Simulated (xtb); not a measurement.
# Si2P2H5F (SMILES F[Si@H]1[P@@H][SiH2][P@@H]1) at GFN2-xTB

What is the vertical singlet–triplet gap of Si2P2H5F at GFN2-xTB? 

The calculation is run with xtb 6.7.1.

16 further runs of the same task are left out: 16 set aside as unsound or not needed.

## (1) The structure to begin with

Si2P2H5F: 10 atoms, total charge 0, spin state singlet. As SMILES, `F[Si@H]1[P@@H][SiH2][P@@H]1`. Geometry: relaxed at GFN2-xTB.

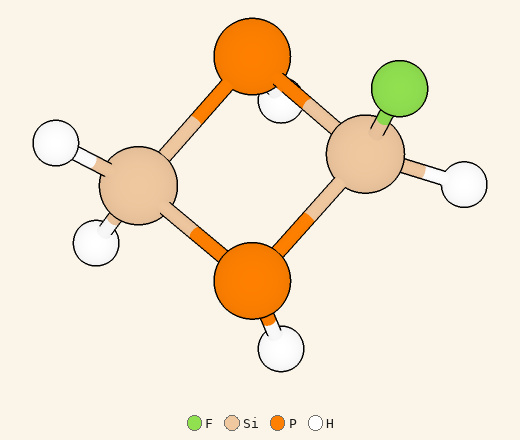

The structure, seen from a chosen angle (fluorine green, silicon light orange, phosphorus orange, hydrogen white).

## (2) Energy and gradient at GFN2-xTB

.CHRG reads:

```
0
```

.UHF reads:

```
0
```

mol.xyz reads:

```xyz
10
start
F     -0.219500     2.779550    -0.090390
Si    -0.770230     1.267380    -0.021470
P      0.152420     0.083220    -1.712110
Si     1.148370    -1.034250     0.002280
P      0.251650     0.201070     1.690350
H     -2.215530     1.419490     0.015240
H     -0.922740    -0.781320    -1.835200
H      2.594980    -0.832380    -0.046980
H      0.793350    -2.452540     0.061970
H     -0.812770    -0.650210     1.936300
```

Launch:

```sh
xtb --json --grad -- mol.xyz > mol.out 2> xtb.err
```

Log:

```text
* xtb version 6.7.1
[...]
          :  # basis functions                  49          :
[...]
          :  # electrons                        30          :
[...]
          :  Hamiltonian                  GFN2-xTB          :
[...]
          :  net charge                          0          :
          :  unpaired electrons                  0          :
[...]
   *** convergence criteria satisfied after 13 iterations ***
[...]
         ::                     SUMMARY                     ::
         :::::::::::::::::::::::::::::::::::::::::::::::::::::
         :: total energy             -15.830198107427 Eh    ::
         :: gradient norm              0.000235194516 Eh/a0 ::
         :: HOMO-LUMO gap              3.385365682877 eV    ::
         ::.................................................::
         :: SCC energy               -15.913725768970 Eh    ::
         :: -> isotropic ES            0.042949615792 Eh    ::
         :: -> anisotropic ES         -0.000604655009 Eh    ::
         :: -> anisotropic XC          0.001932943722 Eh    ::
         :: -> dispersion             -0.009480370130 Eh    ::
         :: repulsion energy           0.083527661543 Eh    ::
         :: add. restraining           0.000000000000 Eh    ::
         :: total charge              -0.000000000000 e     ::
         :::::::::::::::::::::::::::::::::::::::::::::::::::::
[...]
        15        2.0000           -0.3687593             -10.0345 (HOMO)
        16                         -0.2443494              -6.6491 (LUMO)
[...]
     #   Z          covCN         q      C6AA      α(0)
     1   9 F        0.705    -0.257    11.856     4.066
     2  14 Si       3.670     0.547    96.207    18.796
     3  15 P        2.870    -0.328   175.818    23.828
     4  14 Si       3.878     0.469    97.514    18.887
     5  15 P        2.870    -0.328   175.821    23.828
     6   1 H        0.921    -0.044     3.937     3.103
     7   1 H        0.977     0.028     2.609     2.524
     8   1 H        0.919    -0.058     4.292     3.240
     9   1 H        0.918    -0.058     4.297     3.242
    10   1 H        0.977     0.028     2.607     2.523
[...]
     #   Z sym  total        # sym  WBO       # sym  WBO       # sym  WBO
 ---------------------------------------------------------------------------
     1   9 F    1.217 --     2 Si   1.122
     2  14 Si   3.866 --     1 F    1.122     5 P    0.929     3 P    0.928
                             6 H    0.842
     3  15 P    3.119 --     7 H    0.965     4 Si   0.935     2 Si   0.928
                             5 P    0.110
     4  14 Si   3.641 --     3 P    0.935     5 P    0.935     8 H    0.863
                             9 H    0.855
     5  15 P    3.119 --    10 H    0.964     4 Si   0.935     2 Si   0.929
                             3 P    0.110
     6   1 H    0.998 --     2 Si   0.842
     7   1 H    0.999 --     3 P    0.965
     8   1 H    0.997 --     4 Si   0.863
     9   1 H    0.997 --     4 Si   0.855
[...]
molecular dipole:
                 x           y           z       tot (Debye)
 q only:       -0.204      -0.965       0.040
   full:       -0.536      -1.092       0.054       3.096
molecular quadrupole (traceless):
[...]
          | TOTAL ENERGY              -15.830198107427 Eh   |
          | GRADIENT NORM               0.000235194516 Eh/α |
          | HOMO-LUMO GAP               3.385365682877 eV   |
           -------------------------------------------------
[...]
```

Standard error:

```text
normal termination of xtb
```

Run time: 0.042 s. Hardware: 1 thread of Intel Xeon Platinum 8375C at 2.90GHz (Ice Lake), shared host.

## (3) The triplet

coord reads:

```
$coord
     -0.414794884355      5.252588249704     -0.170812344405  f
     -1.455523752971      2.395001095828     -0.040572419896  si
      0.288032055915      0.157263008091     -3.235418995233  p
      2.170104789736     -1.954449244394      0.004308575564  si
      0.475549579262      0.379967231879      3.194298554761  p
     -4.186744920892      2.682447336645      0.028799426139  h
     -1.743725884237     -1.476480815693     -3.468025383913  h
      4.903801498881     -1.572970231616     -0.088779333335  h
      1.499214220972     -4.634628909690      0.117106327943  h
     -1.535912702312     -1.228718823493      3.659076695113  h
$end
```

Launch:

```sh
xtb coord --json --gfn 2 -u 2 --grad -P 1 > xtb.out
```

Log:

```text
* xtb version 6.7.1
[...]
          :  # basis functions                  49          :
[...]
          :  # electrons                        30          :
[...]
          :  Hamiltonian                  GFN2-xTB          :
[...]
          :  net charge                          0          :
          :  unpaired electrons                  2          :
[...]
   *** convergence criteria satisfied after 14 iterations ***
[...]
         ::                     SUMMARY                     ::
         :::::::::::::::::::::::::::::::::::::::::::::::::::::
         :: total energy             -15.703758960878 Eh    ::
         :: gradient norm              0.049958798050 Eh/a0 ::
         :: HOMO-LUMO gap              0.217223507321 eV    ::
         ::.................................................::
         :: SCC energy               -15.787286622419 Eh    ::
         :: -> isotropic ES            0.038042594023 Eh    ::
         :: -> anisotropic ES         -0.000817800811 Eh    ::
         :: -> anisotropic XC         -0.000029075796 Eh    ::
         :: -> dispersion             -0.009492732446 Eh    ::
         :: repulsion energy           0.083527661540 Eh    ::
         :: add. restraining           0.000000000000 Eh    ::
         :: total charge               0.000000000007 e     ::
         :::::::::::::::::::::::::::::::::::::::::::::::::::::
[...]
        16        0.9852           -0.2463255              -6.7029 (HOMO)
        17        0.0148           -0.2383427              -6.4856 (LUMO)
[...]
     #   Z          covCN         q      C6AA      α(0)
     1   9 f        0.705    -0.250    11.781     4.053
     2  14 si       3.670     0.531    96.592    18.834
     3  15 p        2.870    -0.304   174.629    23.747
     4  14 si       3.878     0.439    98.245    18.957
     5  15 p        2.870    -0.304   174.632    23.747
     6   1 h        0.921    -0.059     4.326     3.253
     7   1 h        0.977     0.028     2.607     2.523
     8   1 h        0.919    -0.058     4.298     3.242
     9   1 h        0.918    -0.052     4.130     3.179
    10   1 h        0.977     0.028     2.605     2.522
[...]
     #   Z sym  total        # sym  WBO       # sym  WBO       # sym  WBO
 ---------------------------------------------------------------------------
     1   9 f    1.229 --     2 si   1.134
     2  14 si   3.810 --     1 f    1.134     6 h    0.864     5 p    0.850
                             3 p    0.849
     3  15 p    3.200 --     7 h    0.968     4 si   0.883     2 si   0.849
                             5 p    0.338
     4  14 si   3.629 --     3 p    0.883     5 p    0.883     8 h    0.870
                             9 h    0.862
     5  15 p    3.201 --    10 h    0.968     4 si   0.883     2 si   0.850
                             3 p    0.338
     6   1 h    0.994 --     2 si   0.864
     7   1 h    0.999 --     3 p    0.968
     8   1 h    0.996 --     4 si   0.870
     9   1 h    0.997 --     4 si   0.862
[...]
molecular dipole:
                 x           y           z       tot (Debye)
 q only:       -0.155      -0.969       0.039
   full:       -0.443      -0.976       0.047       2.727
molecular quadrupole (traceless):
[...]
          | TOTAL ENERGY              -15.703758960878 Eh   |
          | GRADIENT NORM               0.049958798050 Eh/α |
          | HOMO-LUMO GAP               0.217223507321 eV   |
           -------------------------------------------------
[...]
```

Standard error:

```text
normal termination of xtb
```

Wall time 0.042 s (1 thread of Intel Xeon Platinum 8375C at 2.90GHz (Ice Lake), shared host).

## (4) Results

Level: GFN2-xTB.

| quantity | value |
| --- | --- |
| singlet: total energy | -15.83020 Eh |
| singlet: dipole moment | 3.10 D |
| singlet: HOMO energy | -10.03 eV |
| singlet: LUMO energy | -6.65 eV |
| singlet: HOMO–LUMO gap | 3.39 eV |
| singlet: dispersion energy | -24.89 kJ/mol |
| singlet: largest force on an atom | 0.007 eV/Å |
| singlet: mean polarisability (D4 model) | 104.0 bohr³ |
| triplet: total energy | -15.70376 Eh |
| triplet: dipole moment | 2.73 D |
| triplet: HOMO energy (partly filled) | -6.70 eV |
| triplet: LUMO energy | -6.49 eV |
| triplet: dispersion energy | -24.92 kJ/mol |
| triplet: largest force on an atom | 1.703 eV/Å |
| triplet: mean polarisability (D4 model) | 104.1 bohr³ |
| vertical energy of the triplet above the singlet | 3.441 eV |

In words: The method runs without spin polarisation, so open shells lack the exchange term that lowers high spin: such gaps come out too high and can have the wrong sign. At this shape the triplet lies 3.44 eV (332 kJ/mol) above the singlet. Mulliken charges (singlet) run from -0.33 on P5 to +0.55 on Si2.
